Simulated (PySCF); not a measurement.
# BLYP/ANO-RCC-VTZP (sfX2C) run of Al2H4Cl2 (SMILES [AlH2-]1[Cl+][AlH2-][Cl+]1)

Aim: the vertical ionisation energy of Al2H4Cl2 at BLYP/ANO-RCC-VTZP (sfX2C), from 2 runs. The job is set up through a Python script.

Program for the calculation: PySCF 2.14.0.

### 1 Starting point

Al2H4Cl2: 8 atoms, total charge 0, spin state singlet. As SMILES, `[AlH2-]1[Cl+][AlH2-][Cl+]1`. Geometry: relaxed at PBE0-D4/def2-TZVP.

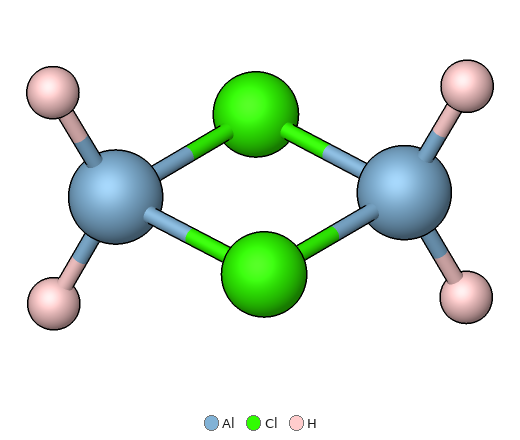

The structure, seen from a chosen angle (aluminium light blue, chlorine green, hydrogen pink).

### 2 A single-point energy at BLYP/ANO-RCC-VTZP (sfX2C)

Contents of run.py:

```python
from pyscf import gto, dft

system = gto.M(
    atom='''
Al      -0.642700       1.470000      -0.183400
Cl       1.320400       0.665200       0.704600
Al       0.642800      -1.470000       0.183200
Cl      -1.325100      -0.666000      -0.694700
H       -0.304000       2.211100      -1.528700
H       -1.534500       1.999500       0.999000
H        1.532800      -1.989800      -1.005000
H        0.310400      -2.220000       1.525100
''',
    verbose=3,
    basis='ano-rcc-vtzp',
    max_memory=1860,
    charge=0,
)

calc0 = dft.RKS(system, xc='blyp')
calc0 = calc0.x2c()
calc0.grids.level = 4
calc0.conv_tol = 1e-10
calc0.kernel()
if not calc0.converged:
    calc0 = calc0.newton().run(calc0.mo_coeff, calc0.mo_occ)

e_tot = calc0.e_tot
print('Final energy', e_tot)
```

Command:

```
$ OMP_NUM_THREADS=1 python run.py
```

Standard output:

```text
converged SCF energy = -1411.59290303483
Final energy -1411.592903034832
```

It took 1.9 min on 1 thread of Arm Neoverse V2, shared host; peak memory 1.8 GiB.

### 3 The doublet cation, same level

Contents of input.py:

```python
from pyscf import gto, dft

mol = gto.M(
    atom='''
Al  -0.642700   1.470000  -0.183400
Cl   1.320400   0.665200   0.704600
Al   0.642800  -1.470000   0.183200
Cl  -1.325100  -0.666000  -0.694700
H   -0.304000   2.211100  -1.528700
H   -1.534500   1.999500   0.999000
H    1.532800  -1.989800  -1.005000
H    0.310400  -2.220000   1.525100
''',
    max_memory=1860,
    verbose=4,
    spin=1,
    charge=1,
    basis='ano-rcc-vtzp',
)

ks = dft.UKS(mol)
ks.xc = 'blyp'
ks = ks.x2c()
ks.grids.level = 4
ks.conv_tol = 1e-10
ks.kernel()
if not ks.converged:
    ks = ks.newton().run(ks.mo_coeff, ks.mo_occ)

e_tot = ks.e_tot
print('E(%s) = %.9f' % ('BLYP', e_tot))
```

Command:

```
$ OMP_NUM_THREADS=1 python input.py
```

Standard output:

```text
PySCF version 2.14.0

[... 63 lines left out ...]
WARN: HOMO -0.304497618092272 >= LUMO -0.304497618092275
[... 54 lines left out ...]
converged SCF energy = -1411.24162010287  <S^2> = 0.75468491  2S+1 = 2.0046794
E(BLYP) = -1411.241620103
```

Run time: 2.7 min. Hardware: 1 thread of Arm Neoverse V2, shared host; peak memory 1.8 GiB.

### 4 Summary of results

Level: BLYP/ANO-RCC-VTZP (sfX2C).

| quantity | value |
| --- | --- |
| singlet Al2H4Cl2: total energy | -1411.59290 Eh |
| singlet Al2H4Cl2: dipole moment | 0.00 D |
| singlet Al2H4Cl2: HOMO energy | -7.04 eV |
| singlet Al2H4Cl2: LUMO energy | -1.58 eV |
| singlet Al2H4Cl2: HOMO–LUMO gap | 5.46 eV |
| doublet cation: total energy | -1411.24162 Eh |
| doublet cation: HOMO energy (highest over α and β) | -12.58 eV |
| doublet cation: LUMO energy (lowest over α and β) | -12.10 eV |
| doublet cation: ⟨S²⟩ | 0.755 |
| vertical ionisation energy (to the doublet cation) | 9.559 eV |

Removing an electron at fixed nuclei costs 9.56 eV (922 kJ/mol). The negative HOMO energy of the first species, 7.04 eV, lies 2.52 eV below that difference.
